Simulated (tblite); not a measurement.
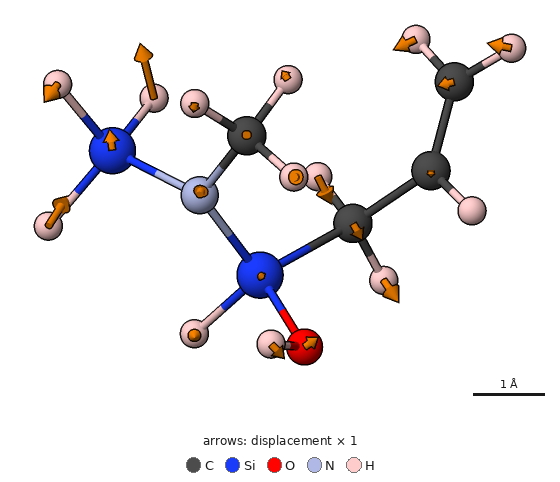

A relaxation of C₄H₁₃NOSi₂. The starting structure is drawn; orange arrows show the displacements, at their true length. The two geometries are superimposed by the best rigid fit.

The picture is a ball-and-stick view, seen at a tilt.

All numbers below come from tblite, GFN2-xTB geometry optimisation, gas phase. 

Question: Which element moves most?

Answer: Hydrogen: up to 0.93 Å, against 0.32 Å for silicon.

Question: What did the optimiser do to the structure, and how much energy did it gain?

Answer: The atom that moves furthest after the best rigid fit is an H atom (0.93 Å). By element the largest moves are H 0.93 Å, Si 0.32 Å, C 0.29 Å, O 0.26 Å, N 0.25 Å. Among the contacts that change: Si–Si 2.744 → 3.077 Å, O–Si 1.675 → 1.629 Å, C–Si 1.875 → 1.909 Å, N–Si 1.703 → 1.733 Å. Bond angles that change, for instance: Si–N–Si 106.8° → 124.7°, C–Si–O 112.7° → 103.9°, O–Si–N 101.8° → 109.8°. Among other motions, groups turn about O–Si by about 30°, N–Si by about 25°. After 136 geometry steps the energy has fallen by 0.433 eV. The run took 2.1 s on 1 thread of AMD EPYC 7R43 64-Core Processor, on a shared host.
